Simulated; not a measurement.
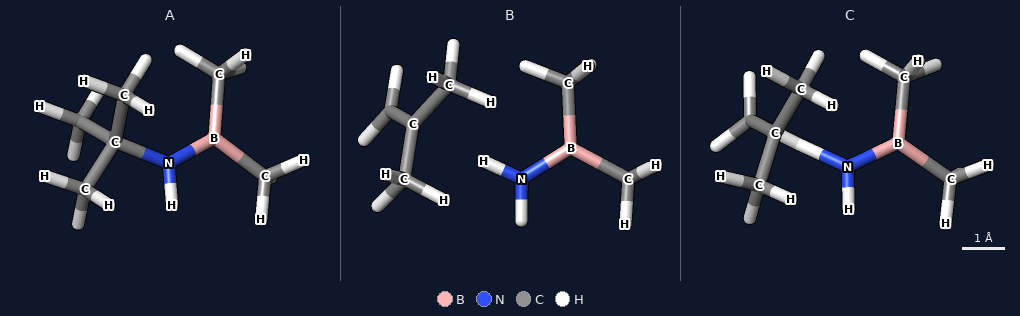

Three geometries of C₆H₁₆BN: a saddle point and the two minima that it joins, in shuffled order. A stick model, seen at a tilt. Sticks join atoms that are closer than about 1.2 times the sum of their covalent radii (a little more with hydrogen).

Stationary points at PBE0-D4/def2-TZVP, single-point energies with CCSD(T)/CBS, PBE-D4, CAM-B3LYP-D4 (def2-TZVPP where no basis is named). The energies are electronic, without zero-point or thermal terms, and both ends are the minima reached downhill from the saddle, with any fragments still in contact. CCSD(T)/CBS stands for a frozen-core estimate: MP2 correlation extrapolated from def2-TZVPP and def2-QZVPP, CCSD(T) minus MP2 from the smaller set.

### Which frame is the transition state, what reaction does it lead through, and what barrier is to be expected?

Frame C is the saddle point. Counted by bonded pieces, A holds C₆H₁₆BN and B holds C₂H₈BN + C₄H₈. From A over the saddle to B, a bond forms: H–N (2.71 → 1.44 → 1.01 Å). Bonds break: C–N (1.47 → 2.16 → 3.43 Å), C–H (1.09 → 1.33 → 2.62 Å). The saddle has one imaginary mode, 2086i cm⁻¹. With CCSD(T)/CBS the barrier is 365.5 kJ/mol from A and 313.4 kJ/mol from B, and B lies 52.1 kJ/mol above A.

```csv
level,barrier from A (kJ/mol),barrier from B (kJ/mol),B less A (kJ/mol)
CCSD(T)/CBS,365.5,313.4,52.1
PBE-D4,314.4,268.7,45.7
CAM-B3LYP-D4,359.2,312.2,47.0
```

Against CCSD(T)/CBS, CAM-B3LYP-D4 comes closest on the barrier from A (−6.3 kJ/mol) and PBE-D4 misses most (−51.1 kJ/mol).

Wall-clock times with 24 atoms in the input, where recorded: CAM-B3LYP-D4/def2-TZVPP (3 runs), 3.7 to 6.5 s each; PBE-D4/def2-TZVPP (3 runs), 4.3 to 33 s each; PBE0-D4/def2-TZVP vibrational analysis (3 runs), 3 to 4.6 min each. They ran on one NVIDIA H100 GPU, with 6 threads (processor not recorded). This isn't a like-for-like benchmark. Some GPUs were shared with other jobs. The program was a development build.
